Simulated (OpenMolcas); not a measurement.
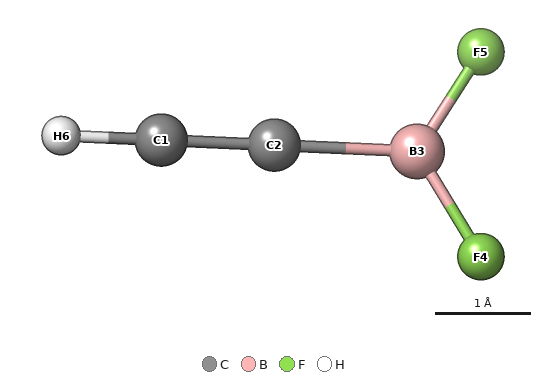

*The structure as given in the input (ball-and-stick view, seen at a tilt; atoms are numbered from 1 in the order of the input).*

# C2HBF2: excited-state calculation (part 1 of 4)

The run: excited-state calculation of C2HBF2. Method and program: CASPT2/ANO-XS-VDZ, DKH2 (OpenMolcas 26.06).

The geometry comes from this level: PBE0-D4/def2-TZVP.

**What the program printed**
```
--- Start Module: gateway ---

                                              &GATEWAY

                       available to each process: 1.9 GB of memory, 1 thread

++    Symmetry information:
      ---------------------

                    Character Table for C1

                             E
                    a        1  x, y, xy, Rz, z, xz, Ry, yz, Rx, I
--

++    Basis set information:
      ----------------------

      Basis set label: C.ANO-XS...3S2P.

      Electronic valence basis set:
      ------------------
      Associated Effective Charge   6.000000 au
      Associated Actual Charge      6.000000 au
      Nuclear Model: Finite nucleus - Gaussian distribution
        Gaussian exponent, Xi/bohr**(-2):  6.80775E+08

      Shell  nPrim  nBasis  Cartesian Spherical Contaminant
         s       8       3        X
         p       4       2        X

      Basis set label: B.ANO-XS...3S2P.

      Electronic valence basis set:
      ------------------
      Associated Effective Charge   5.000000 au
      Associated Actual Charge      5.000000 au
      Nuclear Model: Finite nucleus - Gaussian distribution
        Gaussian exponent, Xi/bohr**(-2):  7.11787E+08

      Shell  nPrim  nBasis  Cartesian Spherical Contaminant
         s       8       3        X
         p       4       2        X

      Basis set label: F.ANO-XS...3S2P.

      Electronic valence basis set:
      ------------------
      Associated Effective Charge   9.000000 au
      Associated Actual Charge      9.000000 au
      Nuclear Model: Finite nucleus - Gaussian distribution
        Gaussian exponent, Xi/bohr**(-2):  5.35469E+08

      Shell  nPrim  nBasis  Cartesian Spherical Contaminant
         s       8       3        X
         p       4       2        X

      Basis set label: H.ANO-XS...2S.

      Electronic valence basis set:
      ------------------
      Associated Effective Charge   1.000000 au
      Associated Actual Charge      1.000000 au
      Nuclear Model: Finite nucleus - Gaussian distribution
        Gaussian exponent, Xi/bohr**(-2):  2.12482E+09

      Shell  nPrim  nBasis  Cartesian Spherical Contaminant
         s       4       2        X
--

++    Molecular structure info:
      -------------------------

                    ************************************************
                    **** Cartesian Coordinates / bohr, angstrom ****
                    ************************************************

     Center  Label                x              y              z                     x              y              z
        1      C1              -1.669951       0.851889       2.368583             -0.883700       0.450800       1.253400
        2      C2              -0.413094       0.200689       0.589028             -0.218600       0.106200       0.311700
        3      B3               1.175410      -0.622098      -1.659935              0.622000      -0.329200      -0.878400
        4      F4               0.290262      -2.228932      -3.338390              0.153600      -1.179500      -1.766600
        5      F5               3.480309       0.248877      -1.991960              1.841700       0.131700      -1.054100
        6      H6              -2.783567       1.428633       3.945559             -1.473000       0.756000       2.087900

                    ***************************************
                    *    InterNuclear Distances / bohr    *
                    ***************************************

               1 C1            2 C2            3 B3            4 F4            5 F5            6 H6
    1 C1       0.000000
    2 C2       2.273888        0.000000
    3 B3       5.147589        2.873701        0.000000
    4 F4       6.775207        4.671443        2.486486        0.000000
    5 F5       6.775185        4.671446        2.486241        4.257794        0.000000
    6 H6       2.014852        4.288740        7.162441        8.711034        8.711033        0.000000

                    *******************************************
                    *    InterNuclear Distances / angstrom    *
                    *******************************************

               1 C1            2 C2            3 B3            4 F4            5 F5            6 H6
    1 C1       0.000000
    2 C2       1.203290        0.000000
    3 B3       2.723987        1.520697        0.000000
    4 F4       3.585285        2.472021        1.315792        0.000000
    5 F5       3.585274        2.472023        1.315662        2.253127        0.000000
    6 H6       1.066214        2.269503        3.790200        4.609681        4.609680        0.000000

                    **************************************
                    *    Valence Bond Angles / degree    *
                    **************************************
                          Atom centers                 Phi
                      2 C2       1 C1       6 H6       179.99
                      1 C1       2 C2       3 B3       180.00
                      2 C2       3 B3       4 F4       121.10
                      2 C2       3 B3       5 F5       121.11
                      4 F4       3 B3       5 F5       117.79

           ***************************************************************
           *              Valence Dihedral Angles / degree               *
           ***************************************************************
                    Atom centers                       Phi1     Phi2     Theta
           3 B3       2 C2       1 C1       6 H6        180.00   179.99  -129.00
           1 C1       2 C2       3 B3       4 F4        180.00   121.10  -153.03
           1 C1       2 C2       3 B3       5 F5        180.00   121.11    26.97
--

            Nuclear Potential Energy            133.52177713 au

--- Stop Module: gateway /rc=_RC_ALL_IS_WELL_ ---

--- Start Module: seward ---

                                              &SEWARD

                       available to each process: 1.9 GB of memory, 1 thread

               SEWARD will generate:
                  Multipole Moment integrals up to order  2
                  Kinetic Energy integrals
                  Nuclear Attraction integrals (finite nuclei - Gaussian type)
                  One-Electron Hamiltonian integrals
                  Velocity integrals
                  Relativistic Douglas-Kroll-Hess integrals:
                    - Parametrization         : EXP
                    - DKH order of Hamiltonian: 2
                    - DKH order of Properties : 0
                         - multipole moment operators
                         - electric potential operators
                         - contact operators
                  Orbital angular momentum around (  0.7671  -0.4107  -1.0819 )
                  Velocity quadrupole around (  0.7671  -0.4107  -1.0819 )
                  Two-Electron Repulsion integrals

                   Integrals are discarded if absolute value <: 1.00E-14
                   Integral cutoff threshold is set to       <: 1.00E-16

            Nuclear Potential Energy            133.52177713 au

      Basis set specifications :
      Symmetry species         a
      Basis functions           47

--- Stop Module: seward /rc=_RC_ALL_IS_WELL_ ---
--- Module seward spent 1 second ---

--- Start Module: rasscf ---

                                              &RASSCF

                       available to each process: 1.9 GB of memory, 1 thread

      Header of the ONEINT file:
      --------------------------

      OrdInt status: non-squared

      Cartesian coordinates in angstrom:
      -----------------------------------------------------
      No.  Label        X            Y            Z
      -----------------------------------------------------
       1   C1        -0.88370000   0.45080000   1.25340000
       2   C2        -0.21860000   0.10620000   0.31170000
       3   B3         0.62200000  -0.32920000  -0.87840000
       4   F4         0.15360000  -1.17950000  -1.76660000
       5   F5         1.84170000   0.13170000  -1.05410000
       6   H6        -1.47300000   0.75600000   2.08790000
      -----------------------------------------------------
      Nuclear repulsion energy =  133.52177713

++    Wave function specifications:
      -----------------------------

      Number of closed shell electrons          28
      Number of electrons in active shells       8
      Max number of holes in RAS1 space          0
      Max nr of electrons in RAS3 space          0
      Number of inactive orbitals               14
      Number of active orbitals                  7
      Number of secondary orbitals              26
      Spin quantum number                      0.0
      State symmetry                             1
--

++    Orbital specifications:
      -----------------------

      Symmetry species                           1
                                                 a
      Frozen orbitals                            0
      Inactive orbitals                         14
      Active orbitals                            7
      RAS1 orbitals                              0
      RAS2 orbitals                              7
      RAS3 orbitals                              0
      Secondary orbitals                        26
      Deleted orbitals                           0
      Number of basis functions                 47
--

++    CI expansion specifications:
      ----------------------------

      Number of CSFs                           490
      Number of spin combinations              630
      Number of determinants                  1225
      Number of root(s) required                 2
      Root chosen for geometry opt.              2
      CI roots used                              1     2
      weights                                0.500 0.500
      highest root included in the CI            2
      max. size of the explicit Hamiltonian    200
--

++    Optimization specifications:
      ----------------------------

      RASSCF algorithm: Conventional
      Maximum number of macro iterations       200
      Maximum number of SX iterations          100
      Threshold for RASSCF energy            1.000E-08
      Threshold for max MO rotation          1.000E-01
      Threshold for max BLB element          1.000E-04
      Level shift parameter                  5.000E-01
      Make Quasi-Newton update
--

      The MO-coefficients are taken from the file:
      step2.RasOrb
      Title: RASSCF average (pseudo-natural) orbitals

      Total molecular charge    0.00

      ************************************************************************************************************************
      *                                            Wave function control section                                             *
      ************************************************************************************************************************

                                         RASSCF iterations: Energy and convergence statistics
                                         ----------------------------------------------------

          iter iter root      energy       change     param      element    value   shift minimum  type update hh:mm:ss
 Nr of preliminary CI iterations:   4
        1   1    5    0  -300.02346143    0.00E+00   5.61E-05    4  21 1 -1.95E-05   0.07   0.00    SX    NO    0:00:00
        2   1    4    0  -300.02346143   -6.61E-10   3.26E-05   15  37 1  2.41E-06   0.07   0.00    SX    NO    0:00:00
        3   1    3    0  -300.02346143   -6.77E-11   1.89E-05   15  36 1 -1.06E-06   0.07   0.00    SX    NO    0:00:00
        4   4    4    0  -300.02346153   -9.25E-08* -6.87E-05    4  21 1  1.71E-05   0.07   0.00    SX    NO    0:00:00
        5   1    4    0  -300.02346153   -5.02E-10   6.34E-05    9  35 1  2.54E-06   0.07   1.35    QN   YES    0:00:00
      Convergence after  5 iterations
        6   1    4    0  -300.02346153   -9.31E-11   6.34E-05    4  21 1 -2.47E-06   0.07   1.35    QN   YES    0:00:00

      ************************************************************************************************************************
                                                      Wave function printout:
                       occupation of active orbitals, and spin coupling of open shells (u,d: Spin up or down)
      ************************************************************************************************************************

      Note: transformation to natural orbitals
      has been made, which may change the order of the CSFs.

      printout of CI-coefficients larger than  0.05 for root  1
      energy=    -300.154559
      conf/sym  1111111     Coeff  Weight
             1  2222000   0.96394 0.92918
             6  2220020  -0.13233 0.01751
            14  22udud0  -0.11267 0.01269
            15  22uudd0   0.08346 0.00697
            43  2u2d0ud  -0.06553 0.00429
            71  2202200  -0.12810 0.01641
            97  2ud2u0d  -0.05377 0.00289

      printout of CI-coefficients larger than  0.05 for root  2
      energy=    -299.892365
      conf/sym  1111111     Coeff  Weight
             2  222ud00   0.98661 0.97339
            13  22u20d0  -0.07748 0.00600
            16  22u02d0   0.08516 0.00725

      Natural orbitals and occupation numbers for root  1
      sym 1:   1.997128   1.984841   1.938002   1.933665   0.062869   0.066961   0.016535

      Natural orbitals and occupation numbers for root  2
      sym 1:   1.995850   1.987409   1.981970   0.995592   1.004478   0.022090   0.012611

      ************************************************************************************************************************
      *                                                    Final results                                                     *
      ************************************************************************************************************************

++    Final optimization conditions:
      ------------------------------

      Average CI energy                            -300.02346153
      RASSCF energy for state  2                   -299.89236452
      Super-CI energy                                -0.00000000
      RASSCF energy change                            0.00000000
      Max change in MO coefficients               4.451E-05
      Max non-diagonal density matrix element     6.337E-05
      Maximum BLB matrix element                 -2.465E-06
      (orbital pair   4,  21 in symmetry   1)
      Norm of electronic gradient            6.368E-02
--

      Final state energy(ies):
      ------------------------

::    RASSCF root number  1 Total energy:   -300.15455854
::    RASSCF root number  2 Total energy:   -299.89236452

++    Molecular orbitals:
      -------------------

      Pseudonatural active orbitals and approximate occupation numbers

      Molecular orbitals for symmetry species 1: a

      Orbital                 1         2         3         4         5         6         7         8         9        10
      Energy           -26.3404  -26.3404  -11.2800  -11.2539   -7.7852   -1.6647   -1.6282   -0.8131   -0.8052   -0.7512
      Occ. No.           2.0000    2.0000    2.0000    2.0000    2.0000    2.0000    2.0000    2.0000    2.0000    2.0000
```

Run time: the OpenMolcas run behind this (6 atoms in its input) took 6.3 s (wall time) on one thread of Intel Xeon Platinum 8259CL (Skylake/Cascade Lake). Command: `pymolcas step13.input > step13.log`. The host was shared, so the time is rough.
